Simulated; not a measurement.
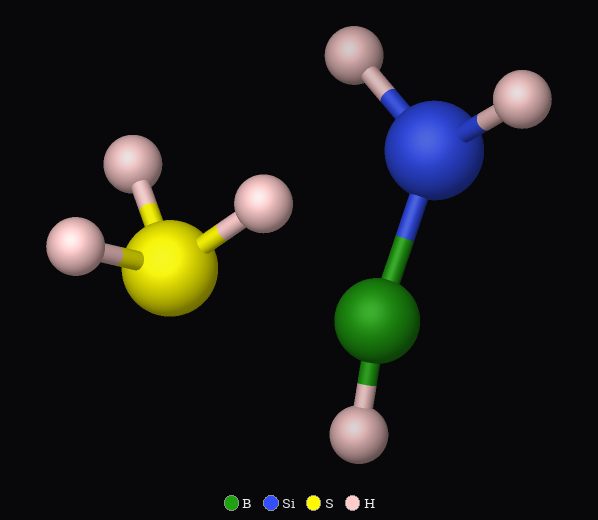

Charge +1, singlet. The geometry was computed by an optimisation with PBE0-D4/def2-TZVP. No frequency run is at hand to confirm it as a minimum. Level of theory: RKS PBE0-D4/def2-TZVPP.

What is the LUMO energy (Kohn–Sham orbital)?

−6.97 eV.

What is the HOMO energy (Kohn–Sham orbital)?

−10.33 eV.

What is the dispersion correction?

−12.8 kJ/mol.

Cost: the PBE0-D4/def2-TZVPP run behind this (9 atoms in its input) took 2.7 s on 2 threads of Arm Neoverse V1. The host was shared with other jobs. The program was a development build.
